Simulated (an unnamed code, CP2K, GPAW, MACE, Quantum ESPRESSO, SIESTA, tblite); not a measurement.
**tblite on generalised stacking fault on (110) of a KCl-RbCl solid solution (80 atoms): settings against a plane-wave reference**

Aim: run generalised stacking fault on (110) of a KCl-RbCl solid solution (80 atoms) in tblite and see how near its forces come to a plane-wave reference.

Main program and level: tblite 0.8.0; the method is named at each step.

**1. The structure**

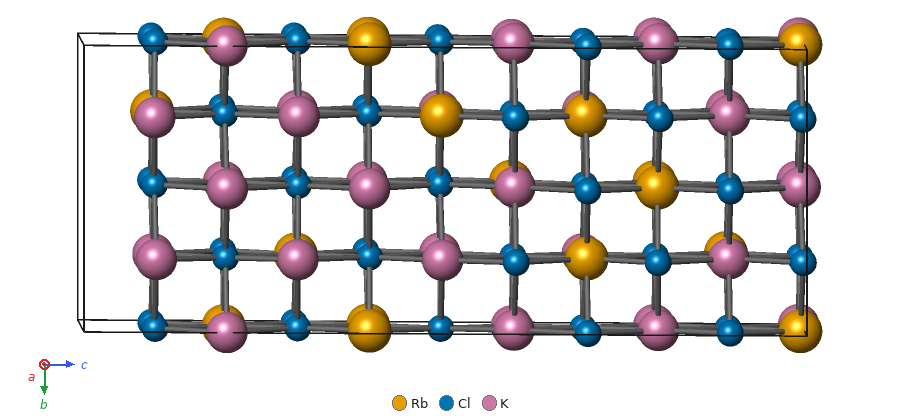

Start, viewed from the side, with the c axis across the page; rubidium orange, chlorine blue, potassium pink. Some periodic images of atoms are drawn too.

The cell holds 80 atoms: 13 Rb, 40 Cl and 27 K. Its edges and angles: a = 7.339 Å, b = 10.379 Å, c = 26.265 Å, α = 90.0°, β = 82.6°, γ = 90.0°. CsCl-type KCl lattice (a = 3.6697 Å, the value set for the mixture), cell with z along [110], 2 x 2 x 5 periods; the third cell vector is tilted by 0.917 of [001] and lengthened by 0.1 Å, so the cell holds one fault; displaced by a Gaussian of 0.01 Å; 13 of 40 K sites given to Rb at random (lattice constant by Vegard's rule between KCl and RbCl). Then every atom was moved at random, 0.02 Å r.m.s. a Cartesian component. The structure's axis is c.

The yardstick, on the same geometry:

```
method                                           : Kohn-Sham DFT, PBE, PAW, plane waves (unnamed code); cutoff 420 eV, Γ point, fermi-dirac smearing of 0.05 eV; PAW set soft_2
r.m.s. force component                           : 0.1115 eV/Å
longest force                                    : 0.3849 eV/Å
pressure                                         : 5.484 GPa
gap (highest filled to lowest empty level) : 5.532 eV
SCF cycles                                       : 7
time                                             : 13 s on 8 threads of Arm Neoverse V2, shared host
CPU time                                         : 90 s
```

**2. GFN1-xTB**

Method: GFN1-xTB tight binding, diagonalisation.

run.py

```python
import numpy as np
from ase.io import read
from tblite.ase import TBLite

atoms = read("structure.xyz")
atoms.calc = TBLite(method="GFN1-xTB", electronic_temperature=580, accuracy=1.0, max_iterations=250, mixer_damping=0.1, verbosity=1)
energy = atoms.get_potential_energy()
forces = atoms.get_forces()
print(f"energy {energy:.6f} eV")
print("forces (eV/A)")
for i, (a, f) in enumerate(zip(atoms, forces)):
    print(f"{i:4d} {a.symbol:2s} {f[0]:10.5f} {f[1]:10.5f} {f[2]:10.5f}")
stress = -atoms.get_stress(voigt=False) * 160.21766
print("stress (GPa, compression positive)")
for row in stress:
    print(" ".join(f"{x:10.4f}" for x in row))
print("charges (e)")
print(np.array2string(atoms.get_charges(), precision=4, suppress_small=True, max_line_width=110, threshold=100000))
```

structure.xyz

```xyz
80
Lattice="7.33940 0.00000 0.00000 0.00000 10.37948 0.00000 3.36387 0.00000 26.04870" Properties=species:S:1:pos:R:3 pbc="T T T"
Rb 7.32250 0.02543 25.91611
Cl 1.84301 10.36910 2.59341
K 3.67618 0.00270 25.96587
Cl 5.52785 10.36381 2.62597
K 7.31918 5.18860 25.90856
Cl 1.85726 5.19991 2.57934
K 3.67137 5.19275 25.90074
Cl 5.54156 5.16109 2.60200
K 7.34536 2.61822 2.55876
Cl 1.85132 2.56913 5.15452
Rb 3.67303 2.60297 2.57596
Cl 5.51974 2.59964 5.14514
K 7.33627 0.03052 5.17093
Cl 1.83114 10.37906 7.76720
Rb 3.66154 0.01837 5.16442
Cl 5.51134 10.35665 7.78544
K 7.34883 7.75866 2.61633
Cl 1.80887 7.77537 5.19125
K 3.67336 7.77672 2.60747
Cl 5.55561 7.80246 5.17510
K 7.36779 5.20707 5.18317
Cl 1.83557 5.17801 7.78101
K 3.65628 5.16244 5.16233
Cl 5.52199 5.19701 7.80706
K 7.31497 2.59767 7.78465
Cl 1.84020 2.59622 10.35566
K 3.64340 2.59383 7.82868
Cl 5.49852 2.60681 10.35957
Rb 7.30121 10.35799 10.33274
Cl 1.85739 0.06944 12.96444
Rb 3.61205 10.37844 10.38952
Cl 5.49713 0.00602 12.95923
K 7.34169 7.77485 7.73464
Cl 1.81436 7.79374 10.36582
Rb 3.66954 7.80319 7.77476
Cl 5.53467 7.79333 10.38379
K 7.32436 5.21486 10.33300
Cl 1.79569 5.20510 12.97824
K 3.65751 5.16275 10.34941
Cl 5.47933 5.16587 12.94073
Rb 7.32346 2.57619 12.94438
Cl 9.12612 2.56114 15.55785
K 3.68955 2.59871 12.95610
Cl 5.51324 2.59975 15.56592
K 7.35111 10.34004 15.55290
Cl 9.18016 10.36370 18.17861
K 3.71848 0.03103 15.57400
Cl 5.51529 10.37035 18.10463
K 7.37310 7.80392 12.97017
Cl 9.18468 7.78274 15.57764
K 3.68727 7.76530 12.98163
Cl 5.51430 7.77413 15.57009
K 7.32382 5.16317 15.58884
Cl 9.17831 5.20168 18.17053
Rb 3.65561 5.18683 15.55316
Cl 5.51036 5.19036 18.15568
[... 20 atom lines left out ...]
K 7.34904 7.77361 23.32765
Cl 9.17374 7.80900 25.96456
Rb 3.70907 7.77984 23.33338
Cl 5.51391 7.81077 25.93930
```

Command:

```bash
> OMP_NUM_THREADS=1 python run.py > output.txt
```

Output:

```text
------------------------------------------------------------
  cycle        total energy    energy error   density error
------------------------------------------------------------
      1     -190.0548956025  -1.9001752E+02   6.0178928E-01
      2     -190.0587079724  -3.8123699E-03   5.4198421E-01
      3     -180.0536593317   1.0005049E+01   1.5773156E-01
      4     -188.6940530676  -8.6403937E+00   9.5523571E-02
      5     -188.7899002432  -9.5847176E-02   1.1746015E-01
      6     -190.1028655124  -1.3129653E+00   1.7222433E-02
      7     -190.2297173565  -1.2685184E-01   9.6574873E-03
      8     -190.2084031321   2.1314224E-02   9.5351194E-03
      9     -190.2445191155  -3.6115983E-02   3.1968039E-03
     10     -190.2458704361  -1.3513206E-03   2.0552942E-03
     11     -190.2459123861  -4.1949937E-05   3.2832860E-04
     12     -190.2459089212   3.4649105E-06   2.3093663E-04
     13     -190.2459177878  -8.8666287E-06   5.7550423E-05
     14     -190.2459186995  -9.1165649E-07   1.7812486E-05
------------------------------------------------------------
energy -5176.855133 eV
forces (eV/A)
   0 Rb    0.14579   -0.45756    0.03336
   1 Cl   -0.17753   -0.04927   -0.14394
   2 K    -0.13750    0.12504    0.28992
   3 Cl    0.23827   -0.02346   -0.14855
   4 K     0.05448    0.16290    0.02003
   5 Cl   -0.04635    0.06650   -0.08500
   6 K    -0.06461   -0.15795    0.33666
   7 Cl    0.08101    0.11764   -0.10499
   8 K     0.03247   -0.05271   -0.07004
   9 Cl   -0.20296    0.11349    0.11222
  10 Rb    0.02003    0.71818   -0.43358
  11 Cl    0.15880    0.06379    0.14702
  12 K    -0.00979   -0.02607    0.04753
  13 Cl   -0.15211    0.07681   -0.05557
  14 Rb    0.04073   -0.06459    0.16440
  15 Cl    0.10456    0.11695   -0.08292
  16 K     0.02393    0.11245   -0.17721
  17 Cl   -0.06308   -0.04233   -0.08256
  18 K     0.05461   -0.20583   -0.23796
  19 Cl    0.04208   -0.09091   -0.05683
  20 K    -0.07775   -0.10289    0.01839
  21 Cl   -0.06408   -0.05904   -0.01952
  22 K     0.09658    0.08348    0.15372
  23 Cl    0.03516   -0.07007   -0.06404
[...]
72 K     0.10589    0.16198   -0.17296
  73 Cl    0.04785    0.01627   -0.01105
  74 K    -0.07061   -0.14443    0.10195
  75 Cl   -0.17425    0.05742   -0.04396
  76 K     0.12330    0.01930    0.02337
  77 Cl   -0.02904   -0.09201    0.09212
  78 Rb   -0.14434    0.63272    0.54375
  79 Cl   -0.04753   -0.09278    0.12999
stress (GPa, compression positive)
    2.0743    -0.0130     0.0698
   -0.0130     0.9679     0.1445
    0.0698     0.1445     0.2123
charges (e)
[ 0.7674 -0.6713  0.6437 -0.6685  0.648  -0.6923  0.6464 -0.6925  0.6412 -0.6822  0.7801 -0.6823  0.6387
 -0.6635  0.7716 -0.663   0.6378 -0.683   0.6535 -0.6829  0.6429 -0.6972  0.6585 -0.6968  0.6373 -0.6789
  0.6454 -0.6783  0.7618 -0.6815  0.7625 -0.6808  0.6398 -0.6772  0.7679 -0.6781  0.6511 -0.692   0.6508
 -0.6919  0.7576 -0.6826  0.6457 -0.6828  0.651  -0.6951  0.6352 -0.6947  0.6387 -0.6945  0.6458 -0.6946
  0.6504 -0.6596  0.7513 -0.6602  0.7473 -0.6845  0.6438 -0.6838  0.6476 -0.6888  0.64   -0.6883  0.7474
 -0.6718  0.6472 -0.67    0.7582 -0.6802  0.7521 -0.6799  0.6433 -0.6863  0.6384 -0.6826  0.6423 -0.6854
  0.7548 -0.6846]
```

Banners, paths, timers and routine set-up lines are dropped from the logs unmarked, and long logs keep their key lines alone; longer cuts are marked.

Against the reference:

```
r.m.s. force component                  : 0.1996 eV/Å
r.m.s. difference of force components   : 177.5 meV/Å
longest difference of force vectors     : 1062 meV/Å
force difference over r.m.s. force      : 159.1 %
slope of forces against the reference's : 0.8356
correlation of force components         : 0.4668
pressure                                : 1.085 GPa
pressure difference                     : -4.399 GPa
```

Length of the force difference by element (eV/Å):

```tsv
element	atoms	mean	most
Cl	40	0.098	0.17
K	27	0.18	0.31
Rb	13	0.63	1.1
```

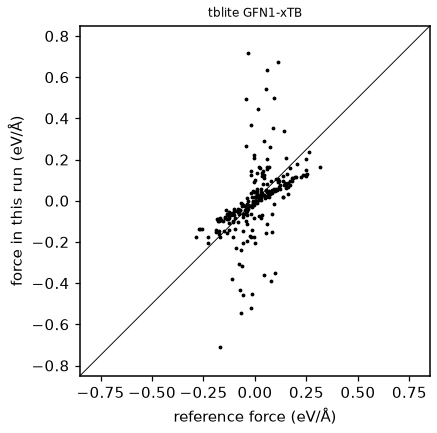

Force components against those of the reference; the line marks equality. Points beyond the frame are left out.

A closer look about Cl8, picked at random: 9 atoms, nearest first, numbered in the order of the input, with positions taken from that point.

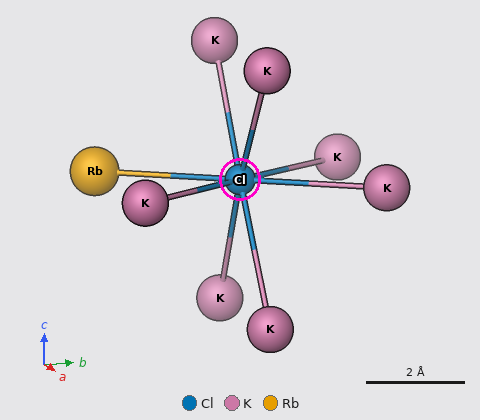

The atoms of the table, within 3.5 Å (arrows a, b, c point along x, y, z); some may hide others; the central atom is ringed.

```tsv
atom	x	y	z	distance (Å)	bonds	Mulliken charge (e)	Fx	Fy	Fz (eV/Å)
Cl8	0.00	0.00	0.00	0.00	8	-0.69	0.081	0.118	-0.105
K9	1.80	-2.54	-0.04	3.12	8	0.64	0.032	-0.053	-0.070
K21	1.83	0.05	2.58	3.16	8	0.64	-0.078	-0.103	0.018
K17	1.81	2.60	0.01	3.16	8	0.64	0.024	0.112	-0.177
Rb11	-1.87	-2.56	-0.03	3.17	8	0.78	0.020	0.718	-0.434
K5	-1.59	0.03	-2.74	3.17	8	0.65	0.054	0.163	0.020
K23	-1.89	0.00	2.56	3.18	8	0.66	0.097	0.083	0.154
K19	-1.87	2.62	0.01	3.21	8	0.65	0.055	-0.206	-0.238
K7	2.11	0.03	-2.75	3.46	8	0.65	-0.065	-0.158	0.337
```

Atoms are counted from 1 here, from 0 in the log.

Forces lie 159 % from the reference's.

The difference per atom is largest on Rb (0.63 eV/Å on average, against 0.18 on K).

**3. IPEA1-xTB**

Method: IPEA1-xTB tight binding, diagonalisation.

run.py, as its differences from that of step 2:

```diff
@@ -5,3 +5,3 @@
 atoms = read("structure.xyz")
-atoms.calc = TBLite(method="GFN1-xTB", electronic_temperature=580, accuracy=1.0, max_iterations=250, mixer_damping=0.1, verbosity=1)
+atoms.calc = TBLite(method="IPEA1-xTB", electronic_temperature=580, accuracy=1.0, max_iterations=250, mixer_damping=0.1, verbosity=1)
 energy = atoms.get_potential_energy()
```

structure.xyz is that of step 2.

Output:

```text
------------------------------------------------------------
  cycle        total energy    energy error   density error
------------------------------------------------------------
      1     -195.8308801185  -1.9579350E+02   6.1064672E-01
      2     -196.0929317485  -2.6205163E-01   5.4860516E-01
      3     -195.7404182298   3.5251352E-01   1.5060481E-01
[...]
13     -196.5712285323  -1.7260712E-06   9.9961961E-05
     14     -196.5712288193  -2.8702928E-07   1.8742581E-05
------------------------------------------------------------
energy -5348.975589 eV
forces (eV/A)
   0 Rb   -0.16404   -0.52278    0.20188
   1 Cl   -0.76174   -0.10473   -0.18568
   2 K     0.04808    0.11447    0.34911
[...]
78 Rb    0.54260    0.62255    0.60015
  79 Cl   -0.03750   -0.20180    0.23950
stress (GPa, compression positive)
    4.5442    -0.0359    -0.5909
   -0.0359     1.1152     0.3270
   -0.5909     0.3270     0.8555
charges (e)
[ 0.7428 -0.4552  0.297  -0.4565  0.4354 -0.4591  0.3551 -0.4627  0.2807 -0.4543  0.769  -0.4542  0.2671
 -0.4547  0.7637 -0.4537  0.3326 -0.4559  0.4728 -0.4563  0.3146 -0.4586  0.4543 -0.4586  0.3246 -0.4579
  0.4218 -0.4576  0.6233 -0.4579  0.6719 -0.4565  0.2627 -0.4559  0.7264 -0.4603  0.3343 -0.4561  0.3976
 -0.4578  0.6632 -0.4535  0.3324 -0.4526  0.3998 -0.4597  0.3326 -0.4568  0.3462 -0.4514  0.393  -0.4529
  0.3411 -0.4539  0.6375 -0.456   0.6672 -0.4607  0.2856 -0.4564  0.4028 -0.4621  0.2988 -0.4574  0.6552
 -0.4638  0.2976 -0.4564  0.6542 -0.4621  0.5963 -0.4585  0.4348 -0.4558  0.3007 -0.4548  0.359  -0.458
  0.6349 -0.4582]
```

Compared with the plane-wave run:

```
r.m.s. force component                  : 0.2704 eV/Å
r.m.s. difference of force components   : 245.9 meV/Å
longest difference of force vectors     : 1134 meV/Å
force difference over r.m.s. force      : 220.5 %
slope of forces against the reference's : 1.01
correlation of force components         : 0.4163
pressure                                : 2.172 GPa
pressure difference                     : -3.312 GPa
```

Against the first run (159 %), the force difference from the reference is 220 %.

**4. The ladder**

Differences are against the plane-wave reference, forces as r.m.s. over components; share is that over the reference's r.m.s. force, slope the least-squares factor from reference forces to these. Total energies of different programs have different zeros and aren't compared.

```tsv
run	Δ force, r.m.s. (meV/Å)	share (%)	slope	Δ pressure (GPa)	cores	CPU time	memory (GiB)
reference	-	-	-	-	8	90 s	2.4
tblite GFN1-xTB	177	159	0.836	-4.40	1	-	-
tblite IPEA1-xTB	246	220	1.010	-3.31	1	-	-
```

CPU time is summed over cores on a shared host, where runs went side by side, so it is rough. Memory under MPI is the largest rank's times the ranks.

Mean charges by element (e), by run and scheme:

```tsv
run	scheme	Rb	Cl	K
reference	Löwdin	+0.82	-0.72	+0.77
tblite GFN1-xTB	Mulliken	+0.76	-0.68	+0.64
tblite IPEA1-xTB	Mulliken	+0.68	-0.46	+0.35
```

The reference's Löwdin charges lack the electrons that the projection spills, 0.034 e an atom on average.

**5. What came out**

| Item | Value |
| --- | --- |
| nearest in forces | tblite GFN1-xTB, 159 % |

Tight binding differs by 159 % (tblite GFN1-xTB) to 220 % (tblite IPEA1-xTB); it is another model, with fitted parameters of its own, and the xTB methods hold dispersion. IPEA1-xTB was fitted to ionisation energies and electron affinities, not to forces or charges. Of the electronic-structure runs, tblite GFN1-xTB comes nearest, at 159 %, too far off to be of use; its pressure misses by -4.4 GPa. Charges hang on model, scheme and program or settings: among these rows the mean for K runs from +0.35 to +0.77 e. Periodic xTB results under one method name differ between programs and library versions. The host structure and its lattice constant were typed by rule, without a check against the phase diagram. The reference's pressure of 5.5 GPa says that the cell would expand at this level of theory. The electronic-structure runs sample only Γ, in a cell whose shortest periodic width is 7 Å.

[Also dropped from logs without a mark: logging warnings of Python, and SIESTA's first energy breakdown and zero terms.]

[Logs are printed without paths, hosts, clocks, repeated set-up lines and the standing remarks that a program may print on its own settings, such as how far it seeks lower states.]

[Hosts, paths, dates, database ids (printed as entryN), source tags and the programs' standing remarks are cut or masked in the printed files.]

[This study's Quantum ESPRESSO runs used version 7.5.]
